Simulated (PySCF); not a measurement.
## Si₂NH₇O₄: core-level calculation

Si₂NH₇O₄, SMILES N[SiH2]O[Si](O)(O)O, computed with delta-SCF UKS SCAN, pcX-2 on the ionised atom, pcseg-1 elsewhere, spin-free X2C (PySCF 2.14.0).

Figures and captions count atoms from 1; the log counts them from 0 in places.

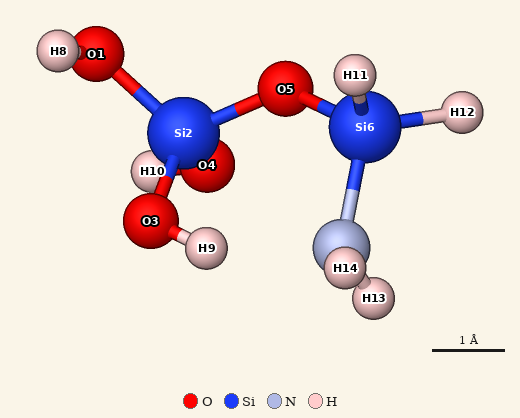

The input geometry (ball-and-stick view, seen at a tilt; atoms are numbered from 1 in the order of the input).

**Input file**
```
{"job": {"kind": "xps", "holes": 5}, "charge": 0, "multiplicity": 1}
O      1.595479     2.096249     1.064775
Si     0.971694     0.999661     0.007446
O     -0.503415     1.535918    -0.483919
O      2.075975     0.788406    -1.192248
O      0.769634    -0.505196     0.669907
Si    -0.463691    -1.603487     0.645736
N     -1.624485    -1.116699    -0.577267
H      0.939454     2.589458     1.565204
H     -1.104953     0.785130    -0.663551
H      2.530308     1.586811    -1.474323
H     -1.209474    -1.597338     1.935294
H      0.122986    -2.943440     0.370291
H     -1.493484    -1.460465    -1.525258
H     -2.607797    -1.179168    -0.328550
```

The first line tells a small driver script what to run in PySCF; the rest is the geometry in Å.

Hardware: 1 CPU thread, shared host.

Command:
```bash
OMP_NUM_THREADS=1 python <driver script> task.json out
```

**Output**
```
ground state, core basis on atom 0 (O), 172 functions
  cycle   1  E = -939.91916125  |g| = 1.38e+00
  cycle   2  E = -939.31126621  |g| = 2.26e+00
  cycle   3  E = -940.25750114  |g| = 1.74e-01
  cycle   4  E = -940.26114462  |g| = 1.11e-01
  cycle   5  E = -940.26350688  |g| = 1.49e-02
  cycle   6  E = -940.26353651  |g| = 9.60e-03
  cycle   7  E = -940.26355146  |g| = 3.11e-03
  cycle   8  E = -940.26355216  |g| = 6.32e-04
  cycle   9  E = -940.26355544  |g| = 2.32e-04
  E(ground) = -940.34306123 Eh
hole in O 1s of atom 0
  cycle   1  E = -919.66177783  |g| = 2.22e+00
[... 67 cycles left out ...]
  cycle   1  E = -919.66854690  |g| = 2.23e+00
  cycle   2  E = -919.17026426  |g| = 2.23e+00
  cycle   3  E = -920.41923722  |g| = 4.83e-01
  cycle   4  E = -920.45074656  |g| = 3.48e-01
  cycle   5  E = -920.49711559  |g| = 5.66e-02
  cycle   6  E = -920.49782020  |g| = 3.40e-02
  cycle   7  E = -920.49825954  |g| = 5.11e-03
  cycle   8  E = -920.49827148  |g| = 1.70e-03
  cycle   9  E = -920.49827271  |g| = 1.19e-03
  cycle  10  E = -920.49827042  |g| = 2.98e-04
  E(ion) = -920.57879339 Eh   <S^2> = 0.7617   hole on atom = 1.000   binding energy = 537.909 eV
```

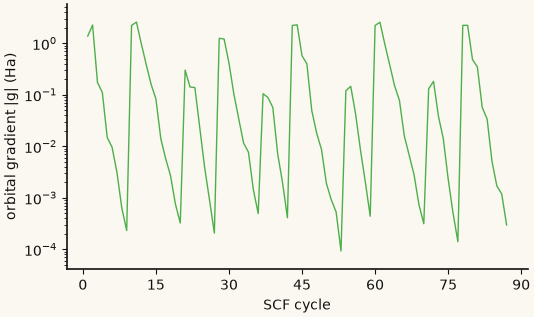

Convergence of the self-consistent field: orbital gradient |g| against the SCF cycle. All cycles printed in the log are drawn one after another.

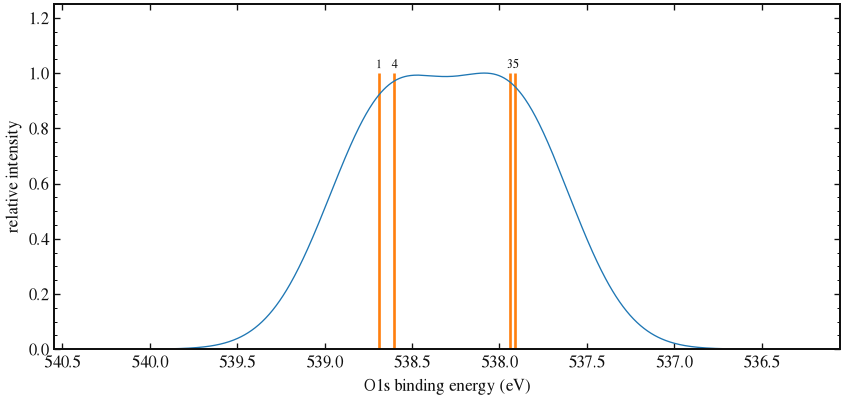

O1s binding energies by ΔSCF of the atoms computed, labelled by atom number, with a Gaussian envelope of 0.8 eV full width. They run from 537.91 eV (atom 5) to 538.69 eV (atom 1).

**Summary**

- outcome: converged
- wall time: 46 s
- peak memory: 0.67 GiB

Hardware: one thread of Arm Neoverse V1. The machine was shared with other jobs.
